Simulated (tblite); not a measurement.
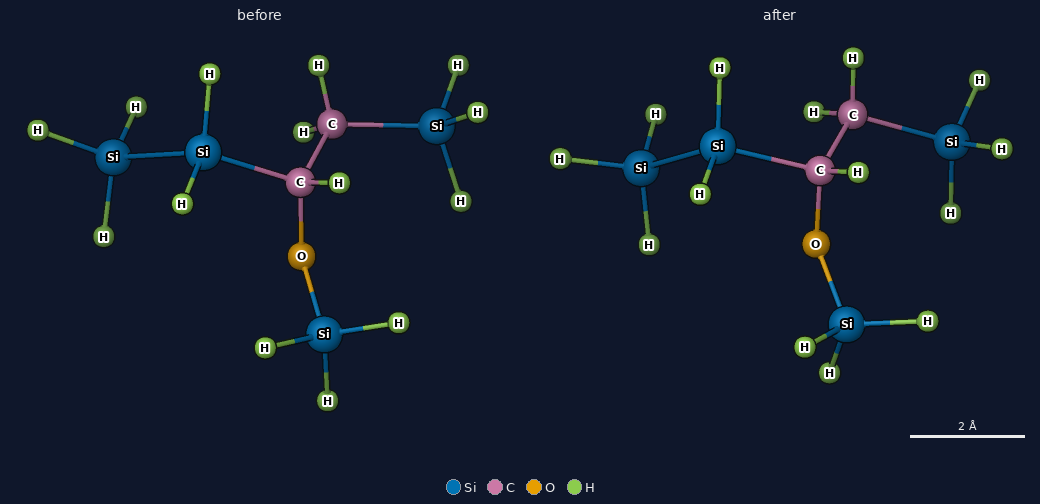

The structure of C2H14OSi4 before (left) and after (right) a relaxation, at one scale.

Style: ball-and-stick. Shown at a tilt.

Level of theory: GFN2-xTB geometry optimisation, gas phase in tblite 0.8.0. 

### Summarise the run.

The atom that moves furthest after the best rigid fit is an H atom (0.67 Å). Largest moves by element: H 0.67 Å, O 0.37 Å, Si 0.30 Å, C 0.30 Å. Near-neighbour distances that change, for instance: O–Si 1.669 → 1.613 Å, C–Si 1.864 → 1.904 Å, C–O 1.458 → 1.420 Å, H–Si 1.493 → 1.455 Å. Bond angles that change, for instance: O–Si–H 109.0° → 99.4°, O–C–Si 115.1° → 105.5°, C–O–Si 120.0° → 129.2°. Over 130 geometry steps the energy falls by 35.6 kJ/mol.

Cost: the GFN2-xTB geometry optimisation behind this (21 atoms in its input) took 1.4 s of wall time on one thread of Arm Neoverse V1, with a peak memory of 0.18 GiB. The host was shared with other jobs.
